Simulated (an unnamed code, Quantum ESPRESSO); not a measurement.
# Mo(110) under a row of overlayers, part 5 of 7

Which overlayers raise and which lower the work function of Mo(110), and does electronegativity predict it?

Quantum ESPRESSO 7.5; plane-wave DFT, PBE, GBRV ultrasoft pseudopotentials; geometry by the unnamed code with PAW datasets.

So far. Step 8 (Self-consistent run, Au overlayer): The covered face stands at 4.93 eV against 4.57 eV when clean. Step 8 (Self-consistent run, Au overlayer): Inside the slab this potential holds the local part of the pseudopotentials, which can be repulsive at the nuclei; only its value in the vacuum has a meaning of its own.

### 9. Projections on atomic orbitals, Au overlayer

Input file Au.pdos.in:

```
&projwfc
  prefix = 'Au.esm'
  outdir = './out'
  filpdos = 'Au.pdos'
  Emin = -12.812
  Emax = -0.812
  DeltaE = 0.1
  ngauss = 0
  degauss = 0.01
/
```

Started as:

```sh
$ OMP_NUM_THREADS=1 mpirun -n 4 projwfc.x -in Au.pdos.in > Au.pdos.out
```

Numbers of over 12 decimals in the logs are rounded to 6 here.

Log:

```text
[banner, memory and clock lines left out]
Program PROJWFC v.7.5 starts

          URL

     ./out/Au.esm.save/

     IMPORTANT: XC functional enforced from input :
     Exchange-correlation= PBE
                           (   1   4   3   4   0   0   0)
     Any further DFT definition will be discarded
     Please, verify this is what you really want

     Check: negative core charge=   -0.000005

     negative rho (up, down):  3.691E-03 0.000E+00

     Gaussian broadening (read from input): ngauss,degauss=   0    0.010000

     Calling projwave ....
     one sub-group per band group will be used

     linear algebra parallelized on   4 procs

  Problem Sizes
  natomwfc =           74
  nx       =           37
  nbnd     =           49
  nkstot   =           31
  npwx     =         1478
  nkb      =          115

     Atomic states used for projection
     (read from pseudopotential files):

     state #   1: atom   1 (Mo ), wfc  1 (l=0 m= 1)
     state #   2: atom   1 (Mo ), wfc  2 (l=1 m= 1)
     state #   3: atom   1 (Mo ), wfc  2 (l=1 m= 2)
     state #   4: atom   1 (Mo ), wfc  2 (l=1 m= 3)
     state #   5: atom   1 (Mo ), wfc  3 (l=2 m= 1)
     state #   6: atom   1 (Mo ), wfc  3 (l=2 m= 2)
     state #   7: atom   1 (Mo ), wfc  3 (l=2 m= 3)
     state #   8: atom   1 (Mo ), wfc  3 (l=2 m= 4)
     state #   9: atom   1 (Mo ), wfc  3 (l=2 m= 5)
     state #  10: atom   1 (Mo ), wfc  4 (l=0 m= 1)
     state #  11: atom   1 (Mo ), wfc  5 (l=1 m= 1)
     state #  12: atom   1 (Mo ), wfc  5 (l=1 m= 2)
     state #  13: atom   1 (Mo ), wfc  5 (l=1 m= 3)
     state #  14: atom   2 (Mo ), wfc  1 (l=0 m= 1)
     state #  15: atom   2 (Mo ), wfc  2 (l=1 m= 1)
     state #  16: atom   2 (Mo ), wfc  2 (l=1 m= 2)
     state #  17: atom   2 (Mo ), wfc  2 (l=1 m= 3)
     state #  18: atom   2 (Mo ), wfc  3 (l=2 m= 1)
     state #  19: atom   2 (Mo ), wfc  3 (l=2 m= 2)
     state #  20: atom   2 (Mo ), wfc  3 (l=2 m= 3)
     state #  21: atom   2 (Mo ), wfc  3 (l=2 m= 4)
     state #  22: atom   2 (Mo ), wfc  3 (l=2 m= 5)
     state #  23: atom   2 (Mo ), wfc  4 (l=0 m= 1)
     state #  24: atom   2 (Mo ), wfc  5 (l=1 m= 1)
     state #  25: atom   2 (Mo ), wfc  5 (l=1 m= 2)
     state #  26: atom   2 (Mo ), wfc  5 (l=1 m= 3)
     state #  27: atom   3 (Mo ), wfc  1 (l=0 m= 1)
     state #  28: atom   3 (Mo ), wfc  2 (l=1 m= 1)
     state #  29: atom   3 (Mo ), wfc  2 (l=1 m= 2)
     state #  30: atom   3 (Mo ), wfc  2 (l=1 m= 3)
     state #  31: atom   3 (Mo ), wfc  3 (l=2 m= 1)
     state #  32: atom   3 (Mo ), wfc  3 (l=2 m= 2)
     state #  33: atom   3 (Mo ), wfc  3 (l=2 m= 3)
     state #  34: atom   3 (Mo ), wfc  3 (l=2 m= 4)
     state #  35: atom   3 (Mo ), wfc  3 (l=2 m= 5)
     state #  36: atom   3 (Mo ), wfc  4 (l=0 m= 1)
     state #  37: atom   3 (Mo ), wfc  5 (l=1 m= 1)
     state #  38: atom   3 (Mo ), wfc  5 (l=1 m= 2)
     state #  39: atom   3 (Mo ), wfc  5 (l=1 m= 3)
     state #  40: atom   4 (Mo ), wfc  1 (l=0 m= 1)
     state #  41: atom   4 (Mo ), wfc  2 (l=1 m= 1)
     state #  42: atom   4 (Mo ), wfc  2 (l=1 m= 2)
     state #  43: atom   4 (Mo ), wfc  2 (l=1 m= 3)
     state #  44: atom   4 (Mo ), wfc  3 (l=2 m= 1)
     state #  45: atom   4 (Mo ), wfc  3 (l=2 m= 2)
     state #  46: atom   4 (Mo ), wfc  3 (l=2 m= 3)
     state #  47: atom   4 (Mo ), wfc  3 (l=2 m= 4)
     state #  48: atom   4 (Mo ), wfc  3 (l=2 m= 5)
     state #  49: atom   4 (Mo ), wfc  4 (l=0 m= 1)
     state #  50: atom   4 (Mo ), wfc  5 (l=1 m= 1)
     state #  51: atom   4 (Mo ), wfc  5 (l=1 m= 2)
     state #  52: atom   4 (Mo ), wfc  5 (l=1 m= 3)
     state #  53: atom   5 (Mo ), wfc  1 (l=0 m= 1)
     state #  54: atom   5 (Mo ), wfc  2 (l=1 m= 1)
     state #  55: atom   5 (Mo ), wfc  2 (l=1 m= 2)
     state #  56: atom   5 (Mo ), wfc  2 (l=1 m= 3)
     state #  57: atom   5 (Mo ), wfc  3 (l=2 m= 1)
     state #  58: atom   5 (Mo ), wfc  3 (l=2 m= 2)
     state #  59: atom   5 (Mo ), wfc  3 (l=2 m= 3)
     state #  60: atom   5 (Mo ), wfc  3 (l=2 m= 4)
     state #  61: atom   5 (Mo ), wfc  3 (l=2 m= 5)
     state #  62: atom   5 (Mo ), wfc  4 (l=0 m= 1)
     state #  63: atom   5 (Mo ), wfc  5 (l=1 m= 1)
     state #  64: atom   5 (Mo ), wfc  5 (l=1 m= 2)
     state #  65: atom   5 (Mo ), wfc  5 (l=1 m= 3)
     state #  66: atom   6 (Au ), wfc  1 (l=2 m= 1)
     state #  67: atom   6 (Au ), wfc  1 (l=2 m= 2)
     state #  68: atom   6 (Au ), wfc  1 (l=2 m= 3)
     state #  69: atom   6 (Au ), wfc  1 (l=2 m= 4)
     state #  70: atom   6 (Au ), wfc  1 (l=2 m= 5)
     state #  71: atom   6 (Au ), wfc  2 (l=0 m= 1)
     state #  72: atom   6 (Au ), wfc  3 (l=1 m= 1)
     state #  73: atom   6 (Au ), wfc  3 (l=1 m= 2)
     state #  74: atom   6 (Au ), wfc  3 (l=1 m= 3)

[... projections of each state ...]
Lowdin Charges:

     Atom #   1: total charge =  13.9738, s =  2.3053,
     Atom #   1: total charge =  13.9738, p =  6.7966, pz=  2.2093, px=  2.2862, py=  2.3010,
     Atom #   1: total charge =  13.9738, d =  4.8719, dz2=  0.9213, dxz=  0.8566, dyz=  1.0623, dx2-y2=  0.8906, dxy=  1.1411,
     Atom #   2: total charge =  13.9919, s =  2.2327,
     Atom #   2: total charge =  13.9919, p =  6.9354, pz=  2.3174, px=  2.3011, py=  2.3169,
     Atom #   2: total charge =  13.9919, d =  4.8239, dz2=  1.0212, dxz=  0.7990, dyz=  1.0777, dx2-y2=  0.8532, dxy=  1.0728,
     Atom #   3: total charge =  13.9905, s =  2.2295,
     Atom #   3: total charge =  13.9905, p =  6.9211, pz=  2.3071, px=  2.3061, py=  2.3080,
     Atom #   3: total charge =  13.9905, d =  4.8398, dz2=  1.0145, dxz=  0.7944, dyz=  1.1009, dx2-y2=  0.8692, dxy=  1.0609,
     Atom #   4: total charge =  13.9766, s =  2.2267,
     Atom #   4: total charge =  13.9766, p =  6.9207, pz=  2.3086, px=  2.3009, py=  2.3111,
     Atom #   4: total charge =  13.9766, d =  4.8293, dz2=  1.0105, dxz=  0.7910, dyz=  1.0990, dx2-y2=  0.8731, dxy=  1.0556,
     Atom #   5: total charge =  13.9981, s =  2.2283,
     Atom #   5: total charge =  13.9981, p =  6.8805, pz=  2.3064, px=  2.2797, py=  2.2944,
     Atom #   5: total charge =  13.9981, d =  4.8893, dz2=  1.0087, dxz=  0.7917, dyz=  1.0530, dx2-y2=  0.8878, dxy=  1.1481,
     Atom #   6: total charge =  10.9845, s =  0.5440,
     Atom #   6: total charge =  10.9845, p =  0.8499, pz=  0.1746, px=  0.3474, py=  0.3278,
     Atom #   6: total charge =  10.9845, d =  9.5906, dz2=  1.9275, dxz=  1.9345, dyz=  1.9146, dx2-y2=  1.9322, dxy=  1.8817,
     Spilling Parameter:   0.0010

Note: The following floating-point exceptions are signalling: IEEE_DIVIDE_BY_ZERO IEEE_UNDERFLOW_FLAG
Note: The following floating-point exceptions are signalling: IEEE_DIVIDE_BY_ZERO IEEE_UNDERFLOW_FLAG
Note: The following floating-point exceptions are signalling: IEEE_DIVIDE_BY_ZERO IEEE_UNDERFLOW_FLAG
Note: The following floating-point exceptions are signalling: IEEE_DIVIDE_BY_ZERO IEEE_UNDERFLOW_FLAG
```

Read from the output:

```
spilling of the projection : 0.001
```

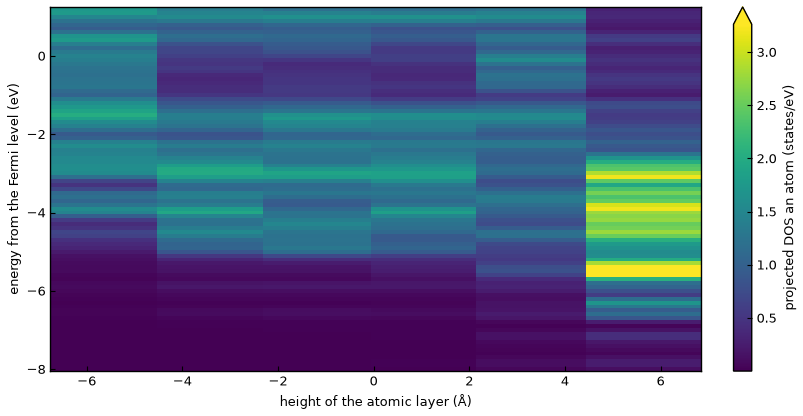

Projected DOS an atom over height of the atomic layer and energy from the Fermi level. Columns are the atomic layers from the bottom up.

The atomic orbitals miss 0.1 % of the occupied states; for empty states the projections can miss much more.

### 10. Relaxation with the unnamed code, Pd overlayer

Level of this step: plane-wave DFT, PBE, unnamed-code PAW (unnamed code).

System of this step: Mo(110), 5 layers, one monolayer of Pd on longbridge sites. The cell holds 6 atoms: 5 Mo and 1 Pd. Cell: a = 2.728 Å, b = 2.728 Å, c = 27.910 Å, α = 90.0°, β = 90.0°, γ = 70.5°. It derives from Mo. Vacuum lies along c.

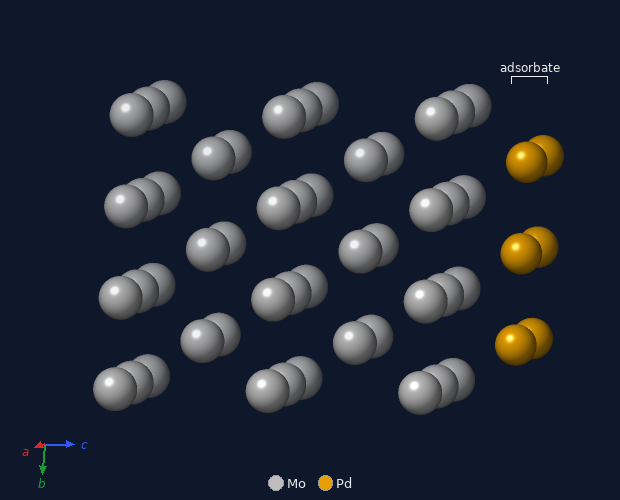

The cell of this step (molybdenum light grey, palladium orange). 2×3×1 cells are drawn. Some periodic images of atoms are drawn too.

Input file input.yaml:

```yaml
crystal:
  lattice:
    - [2.2273863607, -1.575, 0.0]
    - [2.2273863607, 1.575, 0.0]
    - [0.0, 0.0, 27.909545443]
  atoms:
    - { symbol: Mo, position: [0.0, 0.0, 0.2973892935] }
    - { symbol: Mo, position: [0.5, 0.5, 0.3771966255] }
    - { symbol: Mo, position: [0.0, 0.0, 0.4570039576] }
    - { symbol: Mo, position: [0.5, 0.5, 0.5368112896] }
    - { symbol: Mo, position: [0.0, 0.0, 0.6166186217] }
    - { symbol: Pd, position: [0.5, 0.5, 0.7051432847] }
kpoints:
  mp_grid: { grid: [10, 10, 1] }
hamiltonian:
  xc: pbe
scf:
  occupations: { method: fermi_dirac, width: 0.1 }
  convergence: { dr2_threshold: 1.0e-08 }
efield:
  axis: 3
  dipole_correction: true
  ramp_position: 0.97
  ramp_width: 0.04
relax:
  f_tol: 0.01
  constraints: [{ sites: [0, 1, 2] }]
output:
  write_potential: true
  write_density: true
  volumetric_format: npy
```

Started as:

```sh
$ dft run input.yaml --threads 4 --pin off --max-ram 8192MiB --backend cpu --events-out ev --progress --plain --runs-dir out
```

Log:

```text
[...]
Crystal: 6 atoms, lattice volume = 195.821 Å³
Basis set: ecut = 420 eV, 3911 PW (Γ), exchange–correlation on 40×40×384 points (8 copies of the dense FFT grid, shifted against one another)
Bands: 53, of which v1, the nominal top of the filled ones, is band 44 counted from 1 (43 counted from 0)
Symmetry: 4 space group operations
[...]
F+E_penalty+E_count = -31751.23422585 eV   max|allowed force component| = 7.107e-3 eV/Å
  atoms:
    - { symbol: Mo, position: [0.0, 0.0, 0.297389] }
    - { symbol: Mo, position: [0.5, 0.5, 0.377197] }
    - { symbol: Mo, position: [0.0, 0.0, 0.457004] }
    - { symbol: Mo, position: [0.5, 0.5, 0.537376] }
    - { symbol: Mo, position: [2.9477451085078564e-19, 2.9477451085078564e-19, 0.616901] }
    - { symbol: Pd, position: [0.5, 0.5, 0.694079] }
[key lines of the parts left out:]
SCF converged after 9 iterations
Free energy (F): -31751.234226 eV
Fermi energy:    7.582325 eV
Dipole field:    D = 0.003962 V/Å  (p = 0.004287 e·Å, saw-weighted, corrected)
Work function:   Φ+ = 4.5778 eV   Φ− = 4.6884 eV
```

The job ended after 29 s (4 threads; peak memory 0.66 GiB; 1.9 min of CPU time).

Relaxation path:

```csv
step,energy less that of the first step (eV),largest force component (eV/Å)
1,0.0000,1.1642
2,-0.2028,0.3079
3,-0.2157,0.1363
4,-0.2222,0.0071
```

The atoms that moved most (Å):

```csv
atom,dx,dy,dz,length
Pd6,0.000,0.000,-0.309,0.309
Mo4,0.000,0.000,0.016,0.016
Mo5,0.000,0.000,0.008,0.008
```

The relaxed structure:

```cif
data_structure
_symmetry_space_group_name_H-M 'P 1'
_symmetry_Int_Tables_number 1
_cell_length_a 2.7280
_cell_length_b 2.7280
_cell_length_c 27.9095
_cell_angle_alpha 90.000
_cell_angle_beta 90.000
_cell_angle_gamma 70.529
_cell_volume 195.82
loop_
_atom_site_label
_atom_site_type_symbol
_atom_site_fract_x
_atom_site_fract_y
_atom_site_fract_z
_atom_site_occupancy
Mo1 Mo 0.00000 0.00000 0.29739 1
Mo2 Mo 0.50000 0.50000 0.37720 1
Mo3 Mo 0.00000 0.00000 0.45700 1
Mo4 Mo 0.50000 0.50000 0.53738 1
Mo5 Mo 0.00000 0.00000 0.61690 1
Pd6 Pd 0.50000 0.50000 0.69408 1
```

The relaxation lowers the energy by 37 meV an atom. Held were the atoms numbered 1, 2 and 3; the forces quoted are those on the free ones.

This step gave:

* free energy: -31751.2342 eV
* energy at zero smearing: -31751.1446 eV
* smearing term TS: 0.1792 eV
* Fermi energy: 7.582 eV
* work function of the upper face: 4.578 eV
* work function of the lower face: 4.688 eV
* dipole along the normal: 0.004287 e·Å

(Part 5 of 7 ends here.)

[Logs are printed without paths, hosts, clocks, repeated set-up lines and the standing remarks that a program may print on its own settings, such as how far it seeks lower states.]

[Hosts, paths, dates, database ids (printed as entryN), source tags and the programs' standing remarks are cut or masked in the printed files.]

[Maps of the electrostatic potential energy from the unnamed code leave out the sawtooth potential of an applied field or a dipole correction, so their vacuum need not be flat; planar profiles and work functions include it.]
